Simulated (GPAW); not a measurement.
Run report: C2H3Al, property calculation

The run: property calculation of C2H3Al, SMILES C#[C][AlH2]. Method and program: PBE/dzp, scalar-relativistic datasets (GPAW 26.7.0).

The geometry comes from this level: PBE0-D4/def2-TZVP.

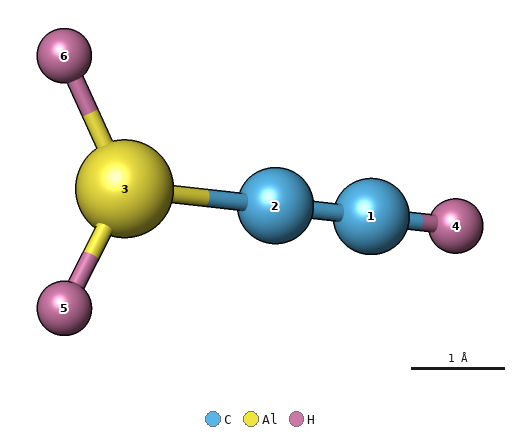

The structure as given in the input (ball-and-stick view, seen at a tilt; atoms are numbered from 1 in the order of the input). Sticks mark near contacts. Bond lengths as drawn: Al–C 1.91 Å, Al–H 1.58 Å, C–C 1.21 Å and C–H 1.07 Å.

## Input file (calc.py)
```python
import numpy as np
from ase import Atoms
from ase.units import Bohr, Debye
from gpaw import GPAW

# Set up the molecule
positions_bohr = np.array(
              [[ -1.498175,  -3.094616,  -0.563327],
               [ -0.502856,  -1.066183,  -0.200689],
               [  1.067317,   2.124430,   0.368497],
               [ -2.375386,  -4.881352,  -0.883258],
               [  2.563791,   3.410389,  -1.871774],
               [  0.825054,   3.386389,   3.063246]])
system = Atoms('CCAlHHH', positions=positions_bohr * Bohr)
system.center(vacuum=4.5)

# Calculator
calculator = GPAW(mode='lcao', basis='dzp', h=0.18, xc='PBE', maxiter=150, txt='-')
system.calc = calculator

energy = system.get_potential_energy()
print(f'Energy                  {energy:.5f} eV')
forces = system.get_forces()
print('Forces (eV/Ang)')
for symbol, f in zip(system.symbols, forces):
    print(f'{symbol:2} {f[0]:9.4f} {f[1]:9.4f} {f[2]:9.4f}')
dipole = system.get_dipole_moment() / Debye
print(f'Dipole                  {np.linalg.norm(dipole):.3f} D')
homo, lumo = calculator.get_homo_lumo()
print(f'HOMO: {homo:.3f} eV')
print(f'LUMO                    {lumo:.3f} eV')
print(f'Gap                     {lumo - homo:.3f} eV')
```

Command:
```bash
python3 calc.py
```

## What the program printed
```
__  _  _
 | _ |_)|_||  |
 |__||  | ||/\| - 26.7.0

units:  Angstrom and eV
cores:  1
OpenMP: False

Versions:
  Python: 3.12.14
  ASE:    3.29.0
  Numpy:  2.5.5
  Scipy:  1.18.1
  Libxc:  7.0.0

        _gpaw.cpython-312-aarch64-linux-gnu.so

Input parameters:
  mode=LCAO(),
  basis={'default': 'dzp'},
  h=0.18,
  maxiter=150,
  xc=XC(name='PBE')
         .----------------------------.
        /|                            |
       / |                            |
      /  |                            |
     /   |                            |
    /    |                            |
   /     |                            |
  /      |                            |
 *       |            H               |
 |       |                            |
 |       |            Al              |
 |       |              H             |
 |       |       C C                  |
 |       |     H                      |
 |       .----------------------------.
 |      /                            /
 |     /                            /
 |    /                            /
 |   /                            /
 |  /                            /
 | /                            /
 |/                            /
 *----------------------------*

Atoms  # Å, Bohr magnetons
|   | symbol |        x |        y |        z |    initial magnetic moments |
|---|--------|----------|----------|----------|-----------------------------|
| 0 |      C | 4.964200 | 5.445500 | 5.192400 | ( 0.0000,  0.0000,  0.0000) |
| 1 |      C | 5.490900 | 6.518900 | 5.384300 | ( 0.0000,  0.0000,  0.0000) |
| 2 |     Al | 6.321800 | 8.207300 | 5.685500 | ( 0.0000,  0.0000,  0.0000) |
| 3 |      H | 4.500000 | 4.500000 | 5.023100 | ( 0.0000,  0.0000,  0.0000) |
| 4 |      H | 7.113700 | 8.887800 | 4.500000 | ( 0.0000,  0.0000,  0.0000) |
| 5 |      H | 6.193600 | 8.875100 | 7.111500 | ( 0.0000,  0.0000,  0.0000) |

Unit cell  # Å
| periodic |         x |         y |         z |   lengths |    angles |
|----------|-----------|-----------|-----------|-----------|-----------|
|       no | 11.613700 |  0.000000 |  0.000000 | 11.613700 | 90.000000 |
|       no |  0.000000 | 13.387800 |  0.000000 | 13.387800 | 90.000000 |
|       no |  0.000000 |  0.000000 | 11.611500 | 11.611500 | 90.000000 |

Number of symmetries: 1
Symmetry operations  # r_c * U_cc + t_c -> r_c
|   | kind |            matrix            |
|---|------|------------------------------|
| 0 |  E   |  1, 0, 0,  0, 1, 0,  0, 0, 1 |

BZ-sampling:
  Number of BZ points: 1
  Number of IBZ points: 1

  Monkhorst-Pack size: [1, 1, 1]
  Monkhorst-Pack shift: [0, 0, 0]

K-points  # in reciprocal-cell coordinates
|   |                                coordinates |     weight |
|---|--------------------------------------------|------------|
| 0 | (  0.00000000,   0.00000000,   0.00000000) | 1.00000000 |

basis functions: 54
Spin-components: 1 (collinear spins)
Bands:           13
Projectors:      24
Spin-degeneracy: 2
Datatype:        <class 'float'>

  Storage: CPU
  Wave functions: 5_616 bytes (5_616 per core)

Parallelization:
  kpt:    1
  domain: 1
  band:   1

Density:
  Valence electrons: 14.0
  Components: 1
  Grid points: [64 76 64]
  Charge: 0.0  # |e|

Potential:
  Grid points: [64 76 64]

species:
  C:
    name:    Carbon
    Z:       6.0
    valence: 4
    core:    2
    charge:  0.0  # [|e|]
    file:    C.PBE.gz
    compensation charges:
      type: gauss
      rc: 0.20  # [Å]
      lmax: 2
    cutoffs:
      filter: 1.14  # [Å]
      core: 1.14  # [Å]
    projectors
    | kind |    occ | energy [eV] | rcut [Å] |
    |------|--------|-------------|----------|
    |   2s |  2.000 |     -13.751 |    0.635 |
    |   2p |  2.000 |      -5.284 |    0.635 |
    |    s |        |      13.461 |    0.635 |
    |    p |        |      21.927 |    0.635 |
    |    d |        |       0.000 |    0.635 |

    LCAO basis set for C:
      Name: dzp
      File: C.dzp.basis.gz
      Number of radial functions: 5
      Number of spherical harmonics: 13
        l=0, rc=5.5469 Bohr: 2s-sz confined orbital
        l=1, rc=6.6719 Bohr: 2p-sz confined orbital
        l=0, rc=3.0312 Bohr: 2s-dz split-valence wave
        l=1, rc=3.7500 Bohr: 2p-dz split-valence wave
        l=2, rc=6.6719 Bohr: d-type Gaussian polarization
      Number of RI-basis functions 0

  Al:
    name:    Aluminium
    Z:       13.0
    valence: 3
    core:    10
    charge:  0.0  # [|e|]
    file:    Al.PBE.gz
    compensation charges:
      type: gauss
      rc: 0.34  # [Å]
      lmax: 2
    cutoffs:
      filter: 1.91  # [Å]
      core: 2.36  # [Å]
    projectors
    | kind |    occ | energy [eV] | rcut [Å] |
    |------|--------|-------------|----------|
    |   3s |  2.000 |      -7.753 |    1.085 |
    |   3p |  1.000 |      -2.712 |    1.085 |
    |    s |        |      19.459 |    1.085 |
    |    p |        |      24.499 |    1.085 |
    |    d |        |       0.000 |    1.085 |

    LCAO basis set for Al:
      Name: dzp
      File: Al.dzp.basis.gz
      Number of radial functions: 5
      Number of spherical harmonics: 13
        l=0, rc=7.8750 Bohr: 3s-sz confined orbital
        l=1, rc=10.4219 Bohr: 3p-sz confined orbital
        l=0, rc=4.6094 Bohr: 3s-dz split-valence wave
        l=1, rc=6.2812 Bohr: 3p-dz split-valence wave
        l=2, rc=10.4219 Bohr: d-type Gaussian polarization
      Number of RI-basis functions 0

  H:
    name:    Hydrogen
    Z:       1.0
    valence: 1
    core:    0
    charge:  0.0  # [|e|]
    file:    H.PBE.gz
    compensation charges:
      type: gauss
      rc: 0.15  # [Å]
      lmax: 2
    cutoffs:
      filter: 0.85  # [Å]
      core: 0.53  # [Å]
    projectors
    | kind |    occ | energy [eV] | rcut [Å] |
    |------|--------|-------------|----------|
    |   1s |  1.000 |      -6.494 |    0.476 |
    |    s |        |      20.717 |    0.476 |
    |    p |        |       0.000 |    0.476 |

    LCAO basis set for H:
      Name: dzp
      File: H.dzp.basis.gz
      Number of radial functions: 3
      Number of spherical harmonics: 5
        l=0, rc=6.4219 Bohr: 1s-sz confined orbital
        l=0, rc=3.6094 Bohr: 1s-dz split-valence wave
        l=1, rc=6.4219 Bohr: p-type Gaussian polarization
      Number of RI-basis functions 0

Reference energy: -8696.149983  # eV

eigensolver:
  <gpaw.new.lcao.eigensolver.LCAOEigensolver object at 0xecf186c1dc10>
density mixing:
  MSR1-Mixer
  Pratt-step length: 0.05
  Maximum mixing coefficient: 0.75
  Old densities: 10
  SVD Regularization: 0.005
  Good broyden scale: 1.0
  Trust region scale: 1.0
  Backstep threshold: 4.0
  History deletion threshold: 6.0
  Fourier metric: weight=20.0, sigma=0.015

occupation numbers:
  # Zero width

FastPoissonSolver using
    Stencil: 6*3+1=19 point O(h^6) finite-difference Laplacian
    FFT axes: []
    FST axes: [np.int64(0), np.int64(2), np.int64(1)]

xc functional:
  name: PBE with 2 nearest neighbor stencil
interpolation: tri-quintic # 5. degree polynomial

         .----------------------------.
        /|                            |
       / |                            |
      /  |                            |
     /   |                            |
    /    |                            |
   /     |                            |
  /      |                            |
 *       |            H               |
 |       |                            |
 |       |            Al              |
 |       |              H             |
 |       |       C C                  |
 |       |     H                      |
 |       .----------------------------.
 |      /                            /
 |     /                            /
 |    /                            /
 |   /                            /
 |  /                            /
 | /                            /
 |/                            /
 *----------------------------*

Atoms  # Å, Bohr magnetons
|   | symbol |        x |        y |        z |    initial magnetic moments |
|---|--------|----------|----------|----------|-----------------------------|
| 0 |      C | 4.964200 | 5.445500 | 5.192400 | ( 0.0000,  0.0000,  0.0000) |
| 1 |      C | 5.490900 | 6.518900 | 5.384300 | ( 0.0000,  0.0000,  0.0000) |
| 2 |     Al | 6.321800 | 8.207300 | 5.685500 | ( 0.0000,  0.0000,  0.0000) |
| 3 |      H | 4.500000 | 4.500000 | 5.023100 | ( 0.0000,  0.0000,  0.0000) |
| 4 |      H | 7.113700 | 8.887800 | 4.500000 | ( 0.0000,  0.0000,  0.0000) |
| 5 |      H | 6.193600 | 8.875100 | 7.111500 | ( 0.0000,  0.0000,  0.0000) |

Unit cell  # Å
| periodic |         x |         y |         z |   lengths |    angles |
|----------|-----------|-----------|-----------|-----------|-----------|
|       no | 11.613700 |  0.000000 |  0.000000 | 11.613700 | 90.000000 |
|       no |  0.000000 | 13.387800 |  0.000000 | 13.387800 | 90.000000 |
|       no |  0.000000 |  0.000000 | 11.611500 | 11.611500 | 90.000000 |

Number of symmetries: 1
Symmetry operations  # r_c * U_cc + t_c -> r_c
|   | kind |            matrix            |
|---|------|------------------------------|
| 0 |  E   |  1, 0, 0,  0, 1, 0,  0, 0, 1 |

BZ-sampling:
  Number of BZ points: 1
  Number of IBZ points: 1

  Monkhorst-Pack size: [1, 1, 1]
  Monkhorst-Pack shift: [0, 0, 0]

K-points  # in reciprocal-cell coordinates
|   |                                coordinates |     weight |
|---|--------------------------------------------|------------|
| 0 | (  0.00000000,   0.00000000,   0.00000000) | 1.00000000 |

basis functions: 54
Spin-components: 1 (collinear spins)
Bands:           13
Projectors:      24
Spin-degeneracy: 2
Datatype:        <class 'float'>

  Storage: CPU
  Wave functions: 5_616 bytes (5_616 per core)

Parallelization:
  kpt:    1
  domain: 1
  band:   1

Density:
  Valence electrons: 14.0
  Components: 1
  Grid points: [64 76 64]
  Charge: 0.0  # |e|

Potential:
  Grid points: [64 76 64]

species:
  C:
    name:    Carbon
    Z:       6.0
    valence: 4
    core:    2
    charge:  0.0  # [|e|]
    file:    C.PBE.gz
    compensation charges:
      type: gauss
      rc: 0.20  # [Å]
      lmax: 2
    cutoffs:
      filter: 1.14  # [Å]
      core: 1.14  # [Å]
    projectors
    | kind |    occ | energy [eV] | rcut [Å] |
    |------|--------|-------------|----------|
    |   2s |  2.000 |     -13.751 |    0.635 |
    |   2p |  2.000 |      -5.284 |    0.635 |
    |    s |        |      13.461 |    0.635 |
    |    p |        |      21.927 |    0.635 |
    |    d |        |       0.000 |    0.635 |

    LCAO basis set for C:
      Name: dzp
      File: C.dzp.basis.gz
      Number of radial functions: 5
      Number of spherical harmonics: 13
        l=0, rc=5.5469 Bohr: 2s-sz confined orbital
        l=1, rc=6.6719 Bohr: 2p-sz confined orbital
        l=0, rc=3.0312 Bohr: 2s-dz split-valence wave
        l=1, rc=3.7500 Bohr: 2p-dz split-valence wave
        l=2, rc=6.6719 Bohr: d-type Gaussian polarization
      Number of RI-basis functions 0

  Al:
    name:    Aluminium
    Z:       13.0
    valence: 3
    core:    10
    charge:  0.0  # [|e|]
    file:    Al.PBE.gz
    compensation charges:
      type: gauss
      rc: 0.34  # [Å]
      lmax: 2
    cutoffs:
      filter: 1.91  # [Å]
      core: 2.36  # [Å]
    projectors
    | kind |    occ | energy [eV] | rcut [Å] |
    |------|--------|-------------|----------|
    |   3s |  2.000 |      -7.753 |    1.085 |
    |   3p |  1.000 |      -2.712 |    1.085 |
    |    s |        |      19.459 |    1.085 |
    |    p |        |      24.499 |    1.085 |
    |    d |        |       0.000 |    1.085 |

    LCAO basis set for Al:
      Name: dzp
      File: Al.dzp.basis.gz
      Number of radial functions: 5
      Number of spherical harmonics: 13
        l=0, rc=7.8750 Bohr: 3s-sz confined orbital
        l=1, rc=10.4219 Bohr: 3p-sz confined orbital
        l=0, rc=4.6094 Bohr: 3s-dz split-valence wave
        l=1, rc=6.2812 Bohr: 3p-dz split-valence wave
        l=2, rc=10.4219 Bohr: d-type Gaussian polarization
      Number of RI-basis functions 0

  H:
    name:    Hydrogen
    Z:       1.0
    valence: 1
    core:    0
    charge:  0.0  # [|e|]
    file:    H.PBE.gz
    compensation charges:
      type: gauss
      rc: 0.15  # [Å]
      lmax: 2
    cutoffs:
      filter: 0.85  # [Å]
      core: 0.53  # [Å]
    projectors
    | kind |    occ | energy [eV] | rcut [Å] |
    |------|--------|-------------|----------|
    |   1s |  1.000 |      -6.494 |    0.476 |
    |    s |        |      20.717 |    0.476 |
    |    p |        |       0.000 |    0.476 |

    LCAO basis set for H:
      Name: dzp
      File: H.dzp.basis.gz
      Number of radial functions: 3
      Number of spherical harmonics: 5
        l=0, rc=6.4219 Bohr: 1s-sz confined orbital
        l=0, rc=3.6094 Bohr: 1s-dz split-valence wave
        l=1, rc=6.4219 Bohr: p-type Gaussian polarization
      Number of RI-basis functions 0

Reference energy: -8696.149983  # eV

eigensolver:
  <gpaw.new.lcao.eigensolver.LCAOEigensolver object at 0xecf186aeac00>
density mixing:
  MSR1-Mixer
  Pratt-step length: 0.05
  Maximum mixing coefficient: 0.75
  Old densities: 10
  SVD Regularization: 0.005
  Good broyden scale: 1.0
  Trust region scale: 1.0
  Backstep threshold: 4.0
  History deletion threshold: 6.0
  Fourier metric: weight=20.0, sigma=0.015

occupation numbers:
  # Zero width

FastPoissonSolver using
    Stencil: 6*3+1=19 point O(h^6) finite-difference Laplacian
    FFT axes: []
    FST axes: [np.int64(0), np.int64(2), np.int64(1)]

xc functional:
  name: PBE with 2 nearest neighbor stencil
interpolation: tri-quintic # 5. degree polynomial

Initialization done in: 4.444 s

convergence criteria:
- Maximum [total energy] change in last 3 cyles: 0.0005 eV / valence electron
- Maximum integral of absolute [dens]ity change: 0.0001 electrons / valence electron
- Maximum integral of absolute [eigenst]ate change: 4e-08 eV^2 / valence electron
maximum number of iterations: 150

SCF iterations
|iter     |     time |      energy | eigst |  dens |
|---------|----------|-------------|-------|-------|
|iter:   1| 00:00:04 |  -30.396613 |      c|       |
|iter:   2| 00:00:05 |  -29.951486 |      c| -0.59 |
|iter:   3| 00:00:05 |  -27.887255 |      c| -0.62 |
|iter:   4| 00:00:06 |  -27.885032 |      c| -1.28 |
|iter:   5| 00:00:07 |  -27.859099 |      c| -1.51 |
|iter:   6| 00:00:07 |  -27.855781 |      c| -1.81 |
|iter:   7| 00:00:08 |  -27.855841c|      c| -2.42 |
|iter:   8| 00:00:09 |  -27.855839c|      c| -3.26 |
|iter:   9| 00:00:09 |  -27.855839c|      c| -4.04c|

Converged in 9 steps
SCF loop duration: 5.079 s (0.564 s/step)
Energy contributions relative to reference atoms: (reference = -8696.149983)

Energy contributions:
  Kinetic:          26.244619
  Coulomb:         -27.544896
  Zero:              0.118719
  External:          0.000000
  Xc:              -26.674281
  Entropy:           0.000000
  Spinorbit:         0.000000
  ----------------------------
  Free energy:     -27.855839
  Extrapolated:    -27.855839

dipole moment: (-0.047068, -0.096489, -0.017084)  # |e|*Ang

Fermi level: -4.637
Eigenvalues  # (at kpt = [0.000, 0.000, 0.000])
| band index |      eig [eV] | occ [0-2] |
|------------|---------------|-----------|
|          0 |       -18.364 |     2.000 |
|          1 |       -13.375 |     2.000 |
|          2 |       -10.903 |     2.000 |
|          3 |        -8.303 |     2.000 |
|          4 |        -7.561 |     2.000 |
|          5 |        -7.083 |     2.000 |
|          6 |        -6.707 |     2.000 |
|          7 |        -2.568 |     0.000 |
|          8 |        -0.430 |     0.000 |
|          9 |         0.625 |     0.000 |
|         10 |         0.813 |     0.000 |
|         11 |         1.181 |     0.000 |
|         12 |         2.838 |     0.000 |

Gap: 4.139 eV
Transition (v -> c):
  (s=0, k=0, n=6, [0.00, 0.00, 0.00]) -> (s=0, k=0, n=7, [0.00, 0.00, 0.00])
No difference between direct/indirect transitions
vacuum-level: 0.000  # V
Energy                  -27.85584 eV

Forces  # eV/Ang
|        x |        y |        z |
|----------|----------|----------|
| -0.75411 | -1.55741 | -0.28818 |  # C    0
|  1.16955 |  2.35594 |  0.40855 |  # C    1
| -0.00565 | -0.01150 |  0.00115 |  # Al   2
| -0.44966 | -0.91481 | -0.16490 |  # H    3
|  0.06486 |  0.05595 | -0.10178 |  # H    4
| -0.00603 |  0.05446 |  0.11934 |  # H    5

Force computation time: 0.236  # s
Forces (eV/Ang)
C    -0.7541   -1.5574   -0.2882
C     1.1696    2.3559    0.4085
Al   -0.0057   -0.0115    0.0012
H    -0.4497   -0.9148   -0.1649
H     0.0649    0.0559   -0.1018
H    -0.0060    0.0545    0.1193
Dipole                  0.522 D
HOMO: -6.707 eV
LUMO                    -2.568 eV
Gap                     4.139 eV
```

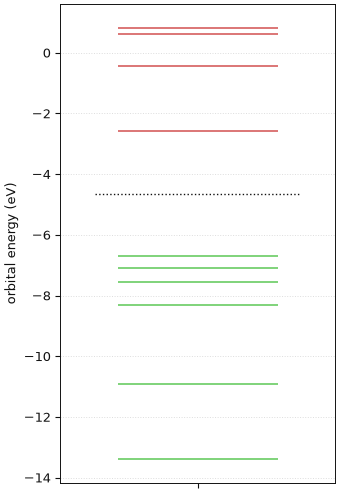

Orbital energies near the frontier; the dotted line parts filled from empty levels, and levels within 0.02 eV of each other stand side by side. Highest filled −6.71 eV, lowest empty −2.57 eV, 4.14 eV apart.

## Results in brief

- outcome: converged
- energy relative to the program's reference atoms: −27.8558 eV
- basis functions: 54
- largest force: 2.662 eV/Å
- HOMO: −6.71 eV
- LUMO: −2.57 eV
- dipole moment: 0.52 D
- hardware: 1 thread of Arm Neoverse V2, 24 GiB of memory available, shared host
- wall time: 10 s
- peak memory: 0.75 GiB
